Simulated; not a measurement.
## Simulated STM of Pd(100)-p(2x2)-P, hollow site

What would an STM show on Pd(100)-p(2x2)-P, hollow site at several biases?

Main program and level: unnamed code; plane-wave DFT, r2SCAN, built-in PAW, in the first sound run; inputs show where later runs differ.

**1. The starting structure**

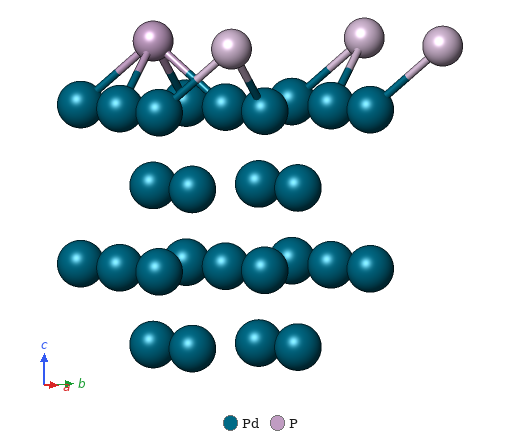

Start, viewed from the side, with the c axis up; palladium blue, phosphorus pink. Some periodic images of atoms are drawn too.

The cell holds 17 atoms: 16 Pd and 1 P. Its edges and angles: a = 5.501 Å, b = 5.501 Å, c = 24.419 Å, α = 90.0°, β = 90.0°, γ = 90.0°. Vacuum lies along c.

**2. Relaxing the slab**

The structure is relaxed first, because levels and dipoles at a surface follow the positions of the outer atoms.

File input.yaml:

```yaml
crystal:
  lattice:
    - [5.5012907576, 0.0, 0.0]
    - [0.0, 5.5012907576, 0.0]
    - [0.0, 0.0, 24.4194996056]
  atoms:
    - { symbol: Pd, position: [0.25, 0.25, 0.3480824807] }
    - { symbol: Pd, position: [0.25, 0.75, 0.3480824807] }
    - { symbol: Pd, position: [0.75, 0.25, 0.3480824807] }
    - { symbol: Pd, position: [0.75, 0.75, 0.3480824807] }
    - { symbol: Pd, position: [0.0, 0.0, 0.4277319425] }
    - { symbol: Pd, position: [0.0, 0.5, 0.4277319425] }
    - { symbol: Pd, position: [0.5, 0.0, 0.4277319425] }
    - { symbol: Pd, position: [0.5, 0.5, 0.4277319425] }
    - { symbol: Pd, position: [0.25, 0.25, 0.5073814042] }
    - { symbol: Pd, position: [0.25, 0.75, 0.5073814042] }
    - { symbol: Pd, position: [0.75, 0.25, 0.5073814042] }
    - { symbol: Pd, position: [0.75, 0.75, 0.5073814042] }
    - { symbol: Pd, position: [0.0, 0.0, 0.587030866] }
    - { symbol: Pd, position: [0.0, 0.5, 0.587030866] }
    - { symbol: Pd, position: [0.5, 0.0, 0.587030866] }
    - { symbol: Pd, position: [0.5, 0.5, 0.587030866] }
    - { symbol: P, position: [0.25, 0.25, 0.6519175193] }
kpoints:
  mp_grid: { grid: [5, 5, 1] }
hamiltonian:
  xc: r2scan
scf:
  occupations: { method: fermi_dirac, width: 0.1 }
  convergence: { dr2_threshold: 1.0e-08 }
efield:
  axis: 3
  dipole_correction: true
  ramp_position: 0.97
  ramp_width: 0.06
relax:
  f_tol: 0.015
  max_steps: 90
  constraints: [{ sites: [0, 1, 2, 3, 4, 5, 6, 7] }]
output:
  write_potential: true
  write_density: true
  volumetric_format: npy
```

The run is started by

```sh
dft run input.yaml --threads 4 --pin off --max-ram 12288MiB --backend cpu --events-out ev --progress --plain --runs-dir out
```

Numbers of over 12 decimals in the logs are rounded to 6 here.

Output:

```text
Engine: dft, aarch64-unknown-linux-gnu
Pseudopotentials: kind: paw
Pseudopotential: Pd, paw, valence charge 18, recommended cutoff 500 eV (meta_gga), Pd.paw
Pseudopotential: P, paw, valence charge 5, recommended cutoff 500 eV (meta_gga), P.paw
Functional definition: r2SCAN
  parameter k0 = 0.174
  parameter k1 = 0.065
  parameter a1 = 4.9479
  exchange = r2scan_x(k0 = k0, k1 = k1, a1 = a1)
  correlation = r2scan_c
Crystal: 17 atoms, lattice volume = 739.037 Å³
Basis set: ecut = 500 eV, 18693 PW (Γ), exchange–correlation on 180×180×720 points (64 copies of the dense FFT grid, shifted against one another)
Bands: 176, of which v1, the nominal top of the filled ones, is band 147 counted from 1 (146 counted from 0)
Symmetry: 8 space group operations
Space group: P4mm (ITA 99), of the structure as read, at distance tolerance 9.0e-5 Å
k-points: 6 of 25
Non-local potential: Pd, projectors of the file, l = 0: 2, l = 1: 2, l = 2: 2, l = 3: 1
Non-local potential: P, projectors of the file, l = 0: 2, l = 1: 2, l = 2: 2
PAW form: soft (Blöchl's): semilocal exchange-correlation on the pseudo side does not see the compensation charge
PAW frozen core: Pd, regenerated for the run's functional (the file was generated under x = pbe(κ = 0.804, μ = 0.219515), c = pbe(β = 0.066725))
PAW frozen core: P, regenerated for the run's functional (the file was generated under x = pbe(κ = 0.804, μ = 0.219515), c = pbe(β = 0.066725))
PAW one-centre angular grid: Pd, 590 points (default); XC on 160 Gauss nodes
PAW one-centre angular grid: P, 302 points (default); XC on 160 Gauss nodes
Initial density: superposition of atomic densities (neutral atoms: chi_scale 0, normalization atom), corrected by the library's trained network
Initial wavefunctions: pseudopotential atomic-orbital guess
Functional: x = r2scan, c = r2scan; τ floored in thin density (d = 2e-4 eV/Å³)
SCF iter   1: F=—  HF=-112526.622837 eV  |F-HF|=—  |Δ(HF+E_count)|=         —  Δρ=1.22e-2  dr2=1.95e0  dr2_τ=1.66e-1  ethr=1.77e-3  p=-0.002 e·Å  D=-5.48e-4 V/Å  ΔV_dip=0.01 eV  dr2_dipole=1.98e-1  V_vac-E_F(+/−)=5.22/5.21 eV  ⟨swp⟩=7.2  Hψ=4755  notcnv=0  defer=69
efield: sawtooth ramp at fractional position 0.9700 (set: `efield.ramp_position`, or a place that a band, a saddle search or an elastic batch's reference lends), width 0.0600; the density the first Hamiltonian is built on has a dipole p = -0.002 e·Å; the dipole correction subtracts the counter field D = -5.48e-4 V/Å, which shifts the + side's vacuum level by +0.01 eV against the − side's; the planar-averaged density in the ramp window peaks in size at 1.3e-5 e/Å³
preconditioner: auto → LDOS  [metal: Δε(μ)=0.025 eV  Ē_g=7.155 eV  σ=0.100 eV  W_gap=0.06  n_scr=142 (ndim 8)  ℏωp=17.5 eV  f_vac=0.604  D(μ)=27.41/eV (n_scr^D=216)  β→1.0]
SCF iter   2: F=—  HF=-112527.001128 eV  |F-HF|=—  |Δ(HF+E_count)|=   3.78e-1  Δρ=1.21e-2  dr2=1.01e0  dr2_τ=5.54e-2  ethr=6.65e-4  p=-0.046 e·Å  D=-1.12e-2 V/Å  ΔV_dip=0.27 eV  dr2_dipole=7.96e-4  V_vac-E_F(+/−)=5.35/5.07 eV  ⟨swp⟩=3.0  Hψ=1809  notcnv=0  defer=81
SCF iter   3: F=—  HF=-112526.747412 eV  |F-HF|=—  |Δ(HF+E_count)|=   2.54e-1  Δρ=2.01e-3  dr2=1.51e-1  dr2_τ=6.52e-3  ethr=3.46e-4  p=-0.040 e·Å  D=-9.86e-3 V/Å  ΔV_dip=0.24 eV  dr2_dipole=1.01e-3  V_vac-E_F(+/−)=5.32/5.08 eV  ⟨swp⟩=2.0  Hψ=1554  notcnv=0  defer=81
SCF iter   4: F=—  HF=-112526.741735 eV  |F-HF|=—  |Δ(HF+E_count)|=   5.68e-3  Δρ=1.34e-3  dr2=3.11e-2  dr2_τ=2.50e-4  ethr=5.16e-5  p=-0.042 e·Å  D=-1.02e-2 V/Å  ΔV_dip=0.25 eV  dr2_dipole=5.76e-6  V_vac-E_F(+/−)=5.34/5.09 eV  ⟨swp⟩=2.0  Hψ=1667  notcnv=0  defer=81
SCF iter   5: F=—  HF=-112526.741151 eV  |F-HF|=—  |Δ(HF+E_count)|=   5.84e-4  Δρ=5.33e-4  dr2=1.24e-2  dr2_τ=1.16e-4  ethr=1.06e-5  p=-0.047 e·Å  D=-1.15e-2 V/Å  ΔV_dip=0.28 eV  dr2_dipole=5.12e-4  V_vac-E_F(+/−)=5.34/5.06 eV  ⟨swp⟩=1.7  Hψ=1066  notcnv=0  defer=81
SCF iter   6: F=—  HF=-112526.741079 eV  |F-HF|=—  |Δ(HF+E_count)|=   7.19e-5  Δρ=1.80e-4  dr2=1.41e-3  dr2_τ=2.10e-5  ethr=4.23e-6  p=-0.047 e·Å  D=-1.16e-2 V/Å  ΔV_dip=0.28 eV  dr2_dipole=2.78e-4  V_vac-E_F(+/−)=5.35/5.06 eV  ⟨swp⟩=1.2  Hψ=980  notcnv=0  defer=81
SCF iter   7: F=—  HF=-112526.741122 eV  |F-HF|=—  |Δ(HF+E_count)|=   4.31e-5  Δρ=8.60e-5  dr2=1.13e-4  dr2_τ=3.52e-6  ethr=4.82e-7  p=-0.046 e·Å  D=-1.13e-2 V/Å  ΔV_dip=0.28 eV  dr2_dipole=1.18e-5  V_vac-E_F(+/−)=5.35/5.07 eV  ⟨swp⟩=2.2  Hψ=1271  notcnv=0  defer=81
SCF iter   8: F=—  HF=-112526.741109 eV  |F-HF|=—  |Δ(HF+E_count)|=   1.30e-5  Δρ=4.73e-5  dr2=2.98e-5  dr2_τ=5.92e-7  ethr=3.86e-8  p=-0.046 e·Å  D=-1.12e-2 V/Å  ΔV_dip=0.27 eV  dr2_dipole=2.17e-8  V_vac-E_F(+/−)=5.35/5.07 eV  ⟨swp⟩=2.0  Hψ=1477  notcnv=0  defer=81
SCF iter   9: F=—  HF=-112526.741118 eV  |F-HF|=—  |Δ(HF+E_count)|=   8.83e-6  Δρ=2.91e-5  dr2=1.61e-5  dr2_τ=4.66e-7  ethr=1.02e-8  p=-0.046 e·Å  D=-1.12e-2 V/Å  ΔV_dip=0.27 eV  dr2_dipole=3.24e-7  V_vac-E_F(+/−)=5.35/5.07 eV  ⟨swp⟩=2.0  Hψ=1480  notcnv=0  defer=81
SCF iter  10: F=—  HF=-112526.740779 eV  |F-HF|=—  |Δ(HF+E_count)|=   3.39e-4  Δρ=1.54e-5  dr2=4.29e-6  dr2_τ=9.07e-8  ethr=5.49e-9  p=-0.046 e·Å  D=-1.12e-2 V/Å  ΔV_dip=0.27 eV  dr2_dipole=6.00e-8  V_vac-E_F(+/−)=5.35/5.07 eV  ⟨swp⟩=2.0  Hψ=1482  notcnv=0  defer=81
SCF iter  11: F=—  HF=-112526.740779 eV  |F-HF|=—  |Δ(HF+E_count)|=   2.40e-8  Δρ=6.64e-6  dr2=5.80e-7  dr2_τ=1.24e-8  ethr=1.46e-9  p=-0.046 e·Å  D=-1.12e-2 V/Å  ΔV_dip=0.27 eV  dr2_dipole=5.76e-9  V_vac-E_F(+/−)=5.35/5.07 eV  ⟨swp⟩=2.3  Hψ=1446  notcnv=0  defer=81
SCF iter  12: F=—  HF=-112526.740779 eV  |F-HF|=—  |Δ(HF+E_count)|=   2.11e-8  Δρ=2.32e-6  dr2=8.28e-8  dr2_τ=2.86e-9  ethr=1.98e-10  p=-0.046 e·Å  D=-1.12e-2 V/Å  ΔV_dip=0.27 eV  dr2_dipole=4.02e-9  V_vac-E_F(+/−)=5.35/5.07 eV  ⟨swp⟩=2.0  Hψ=1297  notcnv=0  defer=81
SCF iter  13: F=-112526.740779 eV  HF=-112526.740779 eV  |F-HF|=2.04e-8  |Δ(HF+E_count)|=   1.61e-8  Δρ=1.05e-6  dr2=8.14e-9  dr2_τ=3.26e-10  ethr=3.41e-12  p=-0.046 e·Å  D=-1.12e-2 V/Å  ΔV_dip=0.27 eV  dr2_dipole=3.57e-10  V_vac-E_F(+/−)=5.35/5.07 eV  ⟨swp⟩=8.0  Hψ=7387  notcnv=0
SCF 1 converged in 13 iterations: F = -112526.740779 eV  dr2 = 8.14e-9
  greatest PAW one-centre occupation: 1.003 electrons in one spin orbital (limit 2), on the Pd atom at site 0 (counted from 0), in its partial waves of l = 0
relax step   1: F+E_penalty+E_count = -112526.74077893 eV  Δ(F+E_penalty+E_count) = +0.000e0 eV  max|allowed force component| = 3.222e0 eV/Å  Δτ_max = 0.0000 Å  (13 SCF iters, accepted)
Initial density: handed on by an earlier stage of this run
Initial wavefunctions: those handed on with the density
[...]
efield: sawtooth ramp at fractional position 0.9700 (kept from the solve that this one continues, or follows in the run), width 0.0600; the density the first Hamiltonian is built on has a dipole p = -0.031 e·Å; the dipole correction subtracts the counter field D = -7.50e-3 V/Å, which shifts the + side's vacuum level by +0.18 eV against the − side's; the planar-averaged density in the ramp window peaks in size at 1.1e-6 e/Å³
preconditioner: auto → LDOS  [metal: Δε(μ)=0.019 eV  Ē_g=7.276 eV  σ=0.100 eV  W_gap=0.05  n_scr=142 (ndim 8)  ℏωp=17.5 eV  f_vac=0.608  D(μ)=23.73/eV (n_scr^D=158)  β→1.0]
iter 2 met the thresholds in force, and the SCF goes on: an eigenvalue changes by 8.32 meV, over its tolerance of 3.16 meV (output.eigenvalues, Limitations)
SCF iter   2: F=-112527.669286 eV  HF=-112527.669286 eV  |F-HF|=6.91e-9  |Δ(HF+E_count)|=   7.64e-9  Δρ=5.37e-7  dr2=3.88e-9  dr2_τ=1.15e-10  ethr=2.94e-12  p=-0.031 e·Å  D=-7.50e-3 V/Å  ΔV_dip=0.18 eV  dr2_dipole=9.65e-15  V_vac-E_F(+/−)=5.24/5.05 eV  ⟨swp⟩=8.2  Hψ=6148  notcnv=0
iter 3 met the thresholds in force, and the SCF goes on: an eigenvalue changes by 7.74 meV, over its tolerance of 3.16 meV (output.eigenvalues, Limitations)
SCF iter   3: F=-112527.669286 eV  HF=-112527.669286 eV  |F-HF|=6.55e-9  |Δ(HF+E_count)|=   1.38e-9  Δρ=3.55e-7  dr2=2.26e-9  dr2_τ=5.75e-11  ethr=1.32e-12  p=-0.031 e·Å  D=-7.50e-3 V/Å  ΔV_dip=0.18 eV  dr2_dipole=2.50e-11  V_vac-E_F(+/−)=5.24/5.05 eV  ⟨swp⟩=6.0  Hψ=6144  notcnv=0
Mixer restart at iter 3: flushing history
SCF iter   4: F=-112527.669285 eV  HF=-112527.669286 eV  |F-HF|=9.93e-7  |Δ(HF+E_count)|=   2.98e-8  Δρ=3.60e-6  dr2=7.73e-7  dr2_τ=7.28e-9  ethr=1.00e-12  p=-0.031 e·Å  D=-7.51e-3 V/Å  ΔV_dip=0.18 eV  dr2_dipole=2.32e-7  V_vac-E_F(+/−)=5.24/5.05 eV  ⟨swp⟩=3.0  Hψ=2303  notcnv=0  κ⁻¹=1.0e0(r=1)
SCF iter   5: F=-112527.669285 eV  HF=-112527.669286 eV  |F-HF|=9.49e-7  |Δ(HF+E_count)|=   4.09e-9  Δρ=3.27e-6  dr2=7.11e-7  dr2_τ=6.00e-9  ethr=1.00e-12  p=-0.031 e·Å  D=-7.50e-3 V/Å  ΔV_dip=0.18 eV  dr2_dipole=2.47e-7  V_vac-E_F(+/−)=5.24/5.05 eV  ⟨swp⟩=2.7  Hψ=1492  notcnv=0  κ⁻¹=1.7e-2(r=2)
SCF iter   6: F=-112527.669286 eV  HF=-112527.669286 eV  |F-HF|=6.87e-9  |Δ(HF+E_count)|=   1.65e-8  Δρ=6.91e-7  dr2=7.05e-9  dr2_τ=2.60e-10  ethr=1.00e-12  p=-0.031 e·Å  D=-7.50e-3 V/Å  ΔV_dip=0.18 eV  dr2_dipole=3.04e-10  V_vac-E_F(+/−)=5.24/5.05 eV  ⟨swp⟩=8.0  Hψ=7106  notcnv=0
SCF 8 converged in 6 iterations: F = -112527.669286 eV  dr2 = 7.05e-9
NSCF: frozen V_eff on 6 k-points
the band table was solved once a step of the walk had ended and its energy, with any forces and stress, was formed, with the checks that follow a solve (3962 applications of the Hamiltonian). They found nothing against the state; the energy, forces and stress were not computed again (output.eigenvalues in the input reference)
WARN: The output density's exchange-correlation potential varies sharply where the density is thin. Do not read a vacuum level from v_tot or v_xc, or from such a field of the output density. On a cell that repeats whose density bears no net charge and no dipole along the vacuum's axis use v_es (v_loc + v_h of the components); under efield.dipole_correction with no amplitude use v_es + v_field, which holds any externa [...]
SCF converged after 6 iterations
an eigenvalue changed by more than its tolerance at an iteration that met the thresholds in force, so the SCF went on 2 times, its first undamped step at iteration 3: the last check found none over its tolerance
Free energy (F): -112527.669286 eV
Harris-Foulkes:  -112527.669286 eV  (|F-HF|=6.87e-9)
Internal energy: -112526.904265 eV  (E = F + TS)
E sigma→0 (E₀):  -112527.286775 eV
Entropy (-TS):   -0.765021 eV (-45.001 meV/atom)
Fermi energy:    3.078407 eV
Dipole field:    D = -0.007491 V/Å  (p = -0.030594 e·Å, saw-weighted, corrected)
Work function:   Φ+ = 5.2352 eV   Φ− = 5.0523 eV
Levels:          The Fermi level and band energies are counted from a zero that moves with the ramp; work functions are not
--- Per-component energies (eV) ---
  E_band       = -7208.728099
  E_kinetic    = 8316.434788
  E_local      = -506797.164423  (includes V_loc(G=0)·N_el)
  E_nonlocal   = 3521.646064
  E_hartree    = 248414.865967
  E_xc         = -2614.621768
  E_vxc        = -3774.824684  (∫ρ·V_xc dr)
  E_paw        = -60934.808719  (= ΣΔE_a)
  E_vpaw       = -5580.776019  (= ΣTr[D̂ρ^β])
  E_aug_tail   = 0.001745  (compensation charges beyond the density's cutoff)
  E_vtau       = 277.753493  (kinetic-family band-sum trace: ∫τ·v_τ [+ j·A + Jᵃ·Aᵃ] dr)
  E_efield     = 0.000115  (sawtooth field / dipole correction)
  E_vefield    = -1.513961  (∫n·V_field dr)
  E_ewald      = 197574.066195
  E_core_change = -7.324227  (= ΣΔE_core)
  E_smearing   = -0.765021  (= −TS)
  E_closure    = 0.000000  (closes the sum)
  Σ components = -112527.669286   (vs F -112527.669286, Δ=0.00e0)
--- Forces (eV/Å), atoms counted from 1 ---
  atom   1  Pd    -0.00000000     0.00000000    -0.03074520
  atom   2  Pd    -0.00000000     0.00000000    -0.00552214
  atom   3  Pd     0.00000000     0.00000000    -0.00552214
  atom   4  Pd    -0.00000000     0.00000000     0.02843624
  atom   5  Pd     0.01945647     0.01945647     0.00364766
  atom   6  Pd     0.01945647    -0.01945647     0.00364766
  atom   7  Pd    -0.01945647     0.01945647     0.00364766
  atom   8  Pd    -0.01945647    -0.01945647     0.00364766
  atom   9  Pd     0.00000000     0.00000000     0.00161112
  atom  10  Pd    -0.00000000     0.00000000    -0.00045457
  atom  11  Pd    -0.00000000     0.00000000    -0.00045457
  atom  12  Pd    -0.00000000     0.00000000    -0.00014988
  atom  13  Pd    -0.00011118    -0.00011118    -0.00033923
  atom  14  Pd    -0.00011118     0.00011118    -0.00033923
  atom  15  Pd     0.00011118    -0.00011118    -0.00033923
  atom  16  Pd     0.00011118     0.00011118    -0.00033923
  atom  17  P      0.00000000     0.00000000    -0.00043605
  max |Σ_I F_I| component: 3.49e-6 eV/Å
--- Band table (eV; the first three rows and the last of 6) ---
  k-point 0: bands = [... 143 lower, 3.0661, 3.2184, 3.4203, 3.4376, 3.5162, 3.7519, 4.2368, 4.2368, ... 25 higher]
  k-point 1: bands = [... 143 lower, 2.9394, 3.0910, 3.1149, 3.1555, 3.2191, 3.4337, 3.5978, 3.8406, ... 25 higher]
  k-point 2: bands = [... 143 lower, 2.8550, 2.9557, 3.0073, 3.0136, 3.1088, 3.1518, 3.2402, 3.9888, ... 25 higher]
  k-point 5: bands = [... 143 lower, 2.5286, 2.6376, 2.9058, 2.9559, 2.9579, 3.0199, 3.2036, 3.3105, ... 25 higher]
--- Relaxed structure (7 steps of the walk, 7 accepted, 0 SCFs on fresh bases) ---
  F+E_penalty+E_count = -112527.66928568 eV   max|allowed force component| = 1.602e-3 eV/Å
  atoms:
    - { symbol: Pd, position: [0.250000, 0.250000, 0.348082] }
    - { symbol: Pd, position: [0.250000, 0.750000, 0.348082] }
    - { symbol: Pd, position: [0.750000, 0.250000, 0.348082] }
    - { symbol: Pd, position: [0.750000, 0.750000, 0.348082] }
    - { symbol: Pd, position: [0.0, 0.0, 0.427732] }
    - { symbol: Pd, position: [0.0, 0.500000, 0.427732] }
    - { symbol: Pd, position: [0.500000, 0.0, 0.427732] }
    - { symbol: Pd, position: [0.500000, 0.500000, 0.427732] }
    - { symbol: Pd, position: [0.250000, 0.250000, 0.507950] }
    - { symbol: Pd, position: [0.250000, 0.750000, 0.508657] }
    - { symbol: Pd, position: [0.750000, 0.250000, 0.508657] }
    - { symbol: Pd, position: [0.750000, 0.750000, 0.508497] }
    - { symbol: Pd, position: [-0.00524172, -0.00524172, 0.591516] }
    - { symbol: Pd, position: [-0.00524172, 0.505242, 0.591516] }
    - { symbol: Pd, position: [0.505242, -0.00524172, 0.591516] }
    - { symbol: Pd, position: [0.505242, 0.505242, 0.591516] }
    - { symbol: P, position: [0.250000, 0.250000, 0.633329] }
```

The job ended after 8.8 min (4 threads of Arm Neoverse V1, shared host; peak memory 4.6 GiB).

Step by step:

```tsv
step	energy less that of the first step (eV)	largest force component (eV/Å)
1	0.0000	3.2220
2	-0.6750	1.7921
3	-0.8745	0.7999
4	-0.9162	0.2371
5	-0.9265	0.0863
6	-0.9284	0.0205
7	-0.9285	0.0016
```

Forces are held to the 8 operations that the run works with; a distortion that breaks them can't arise in this run.

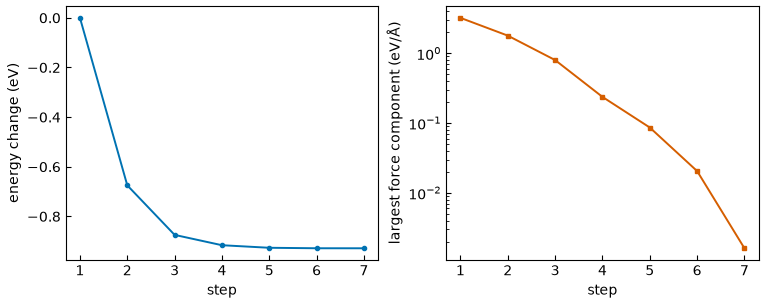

Energy and largest force along the relaxation.

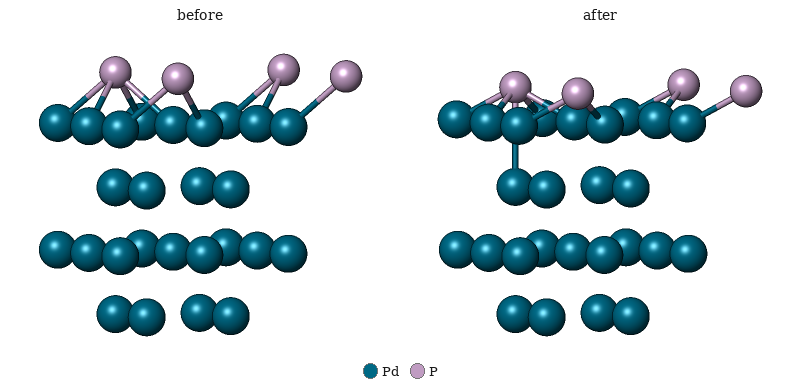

The structure before and after the relaxation, drawn at the same scale.

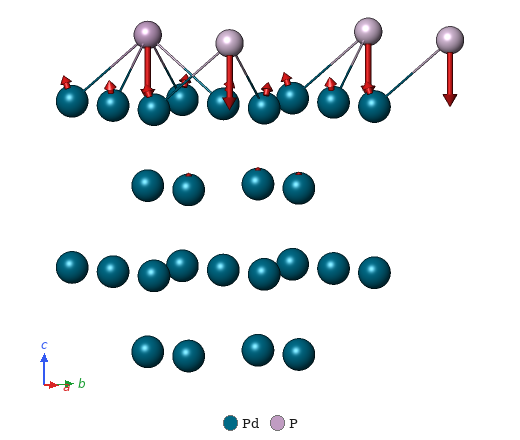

Displacements in the relaxation, exaggerated; the longest in the cell stands for 0.45 Å. Some periodic images of atoms are drawn too.

The atoms that moved most (Å):

```tsv
atom	dx	dy	dz	length
P17	0.000	0.000	-0.454	0.454
Pd16	0.029	0.029	0.110	0.117
Pd15	0.029	-0.029	0.110	0.117
Pd14	-0.029	0.029	0.110	0.117
Pd13	-0.029	-0.029	0.110	0.117
Pd10	0.000	0.000	0.031	0.031
Pd11	0.000	0.000	0.031	0.031
Pd12	0.000	0.000	0.027	0.027
```

This step gave:

- energy at zero smearing: -112527.2868 eV
- work function, upper face: 5.235 eV
- work function, lower face: 5.052 eV
- dipole along the normal: -0.03059 e·Å
- step between the vacuum levels: 0.1829 eV

The relaxation took 7 steps and lowered the energy by 0.93 eV; the largest force on the free atoms ends at 0.0016 eV/Å.

The work function of the upper face is 5.24 eV.

(Continued in part 2 of 3.)

[Logs are printed without paths, hosts, clocks, repeated set-up lines and the standing remarks that a program may print on its own settings, such as how far it seeks lower states.]

[Hosts, paths, dates, database ids (printed as entryN), source tags and the programs' standing remarks are cut or masked in the printed files.]
